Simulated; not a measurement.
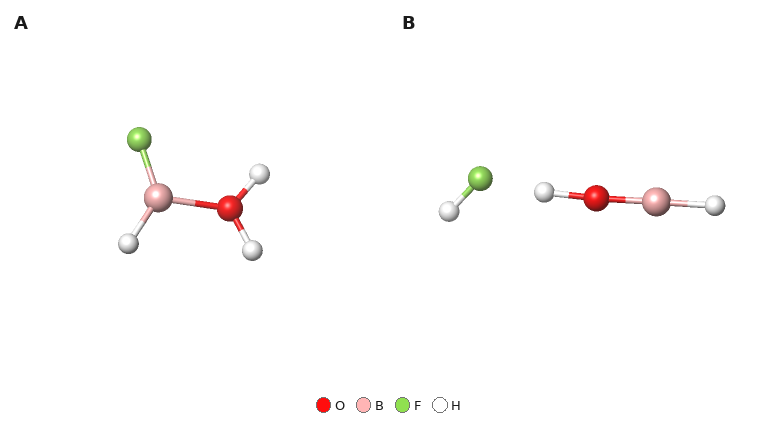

2 stationary structures of one formula. The species has charge +1 and is a spin singlet. Geometries: PBE-D4/def2-SVP. Electronic energies: PBE-D4/def2-SVP, without zero-point energy. No frequency run is at hand to confirm each as a minimum.

Rank them by energy, lowest first.

A is lowest (Cs); B lies 117.8 kJ/mol above it.

Of two timed runs behind this (inputs of 6 atoms), the shorter needed 12 s of wall time and the longer 17 s, on 2 threads of Arm Neoverse V1. The hosts were shared with other jobs. The program was a development build.
